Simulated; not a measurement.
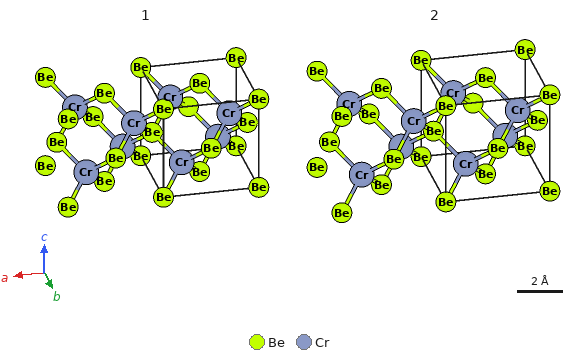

Two geometries of solid BeCr (built on the zinc blende type) (coarse preliminary run), drawn at one scale. One is the start of a relaxation, the other its converged end. Style: ball-and-stick. Shown: the conventional cell (4 times the calculation's cell), repeated 2 × 1 × 1 with one cell outlined, from a free direction. Lengths and directions refer to the drawn axes.

All numbers below come from an electronic-structure code, DFT PBE, scalar-relativistic, plane waves, PAW. Settings: plane-wave cutoff 420 eV; k-point mesh 6 × 6 × 6; occupations gaussian; smearing width 0.1 eV; no spin polarisation; cell and atoms relaxed; force threshold 0.04 eV/Å; at most 70 steps.

Q: Which one is relaxed?

A: Structure 2 is the relaxed one. Case: zinc blende type (F-43m, No. 216). The atoms keep their places relative to the cell (all moves are under 0.005 Å). The volume changes by +29.8 %, with a = b = c 4.418 → 4.820 Å (+9.1 %). Among the contacts that change: Be–Cr 1.913 → 2.087 Å. The space group stays F-43m (No. 216). After 5 accepted moves (7 points after the start) the energy has fallen by 288 meV per atom. All forces vanish by symmetry, so only the cell relaxes. The pressure goes from 35.00 to 0.23 GPa. At 2 points the geometry stayed and the basis and grid were re-selected for the new cell (energy shift of 8.6 meV per atom at most each time).

Limits of the set-up: an element that often carries a moment was run without spin polarisation.

The PBE cell relaxation behind this (2 atoms in its input) needed 6.2 s of wall time on one thread of Arm Neoverse V1, with a peak memory of 0.28 GiB. The command was `dft run input.yaml --threads 1 --pin off --max-ram 2560MiB --backend cpu --events-out ev --progress --plain --runs-dir out`. The host was shared, and the program was a development build.
